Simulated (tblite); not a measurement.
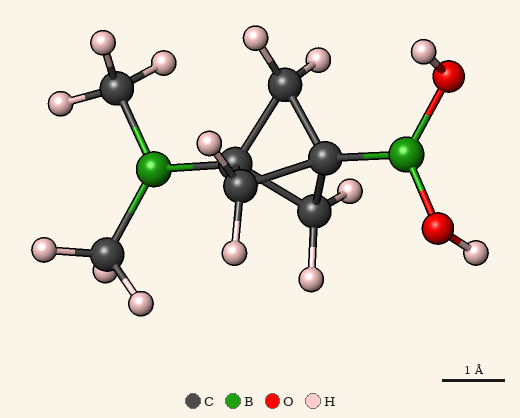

C$_{7}$H$_{14}$B$_{2}$O$_{2}$, before the relaxation. A ball-and-stick model, seen at a tilt.

Method: tblite 0.8.0, GFN2-xTB geometry optimisation, gas phase.

```xyz
25

C     2.7209    1.3292    0.1302
B     1.8985   -0.0234   -0.0389
C     2.6914   -1.4058   -0.2088
C     0.3076   -0.0076   -0.0145
C    -0.5437    0.4865    1.1757
C    -1.4510    0.0139    0.0190
B    -3.0367    0.0532    0.0443
O    -3.7939   -1.1821   -0.0930
O    -3.7300    1.3185    0.2194
C    -0.5974   -1.2513   -0.1446
C    -0.5750    0.7587   -0.9974
H     3.3356    1.4939   -0.7674
H     2.0062    2.1859    0.2577
H     3.3674    1.2704    1.0247
H     2.4140   -2.0809    0.6195
H     2.3903   -1.8629   -1.1664
H     3.7790   -1.2236   -0.2017
H    -0.5393   -0.1526    2.0861
H    -0.5217    1.5918    1.3611
H    -3.9099   -1.5185    0.8346
H    -3.8688    1.6673   -0.6988
H    -0.5923   -1.9597    0.7121
H    -0.6103   -1.7195   -1.1452
H    -0.6008    0.3652   -2.0428
H    -0.5510    1.8775   -0.9015
```

> What does the optimiser find from here?

The largest moves after the best rigid fit, 0.62 Å, are those of H20 and H21. Largest moves by element: H 0.62 Å, O 0.54 Å, B 0.13 Å, C 0.12 Å. Near-neighbour distances that change, for instance: B7–O8 1.455 → 1.353 Å, B7–O9 1.453 → 1.353 Å, O8–H20 0.994 → 0.956 Å, C11–H24 1.117 → 1.089 Å. Bond angles that change, for instance: B7–O9–H21 105.2° → 115.5°, C4–C5–C6 69.4° → 75.8°, C4–C10–C6 69.7° → 76.0°. Among other motions, torsion angles change about B7–O8 by about 90°, B7–O9 by about 90°, C6–B7 by about 25°. The energy falls by 38.7 kcal/mol in 49 geometry steps. The run took 0.4 s on 1 thread of Arm Neoverse V2, on a shared host.

Step by step:

```
step  E − E(0), kcal/mol
   0                0.00
   1              -12.65
   2              -17.42
   3              -18.56
   4              -19.29
   5              -19.67
   6              -20.29
   7              -21.22
   8              -22.41
   9              -23.56
  10              -24.81
  12              -27.15
  14              -31.20
  16              -33.52
  18              -36.09
  20              -37.55
  22              -38.22
  24              -38.50
  26              -38.61
  28              -38.64
  31              -38.68
  33              -38.69
  35              -38.70
  37              -38.70
  39              -38.71
  41              -38.71
  43              -38.72
  45              -38.72
  47              -38.72
  49              -38.72
```

Final geometry:

```xyz
25

C     2.6744    1.3405    0.1383
B     1.8960   -0.0199   -0.0257
C     2.6752   -1.3778   -0.2082
C     0.3313   -0.0347   -0.0091
C    -0.5965    0.4701    1.1293
C    -1.5745    0.0130    0.0161
B    -3.1676    0.0550    0.0553
O    -3.9033   -1.0229    0.4125
O    -3.8630    1.1722   -0.2601
C    -0.6540   -1.2204   -0.1470
C    -0.6206    0.7397   -0.9621
H     3.3135    1.5195   -0.7261
H     2.0365    2.2117    0.2635
H     3.3457    1.2953    0.9953
H     2.4085   -2.0796    0.5814
H     2.3827   -1.8639   -1.1384
H     3.7576   -1.2776   -0.2116
H    -0.5927   -0.1139    2.0481
H    -0.5683    1.5352    1.3523
H    -3.4023   -1.8083    0.6266
H    -3.3346    1.9273   -0.5125
H    -0.6536   -1.9474    0.6649
H    -0.6809   -1.7232   -1.1128
H    -0.6361    0.4071   -1.9987
H    -0.5841    1.8271   -0.9080
```

The end point in the same view:

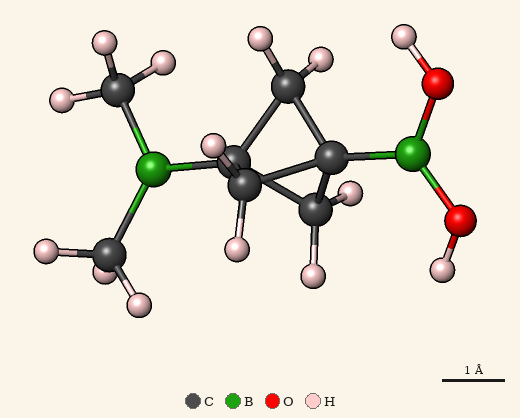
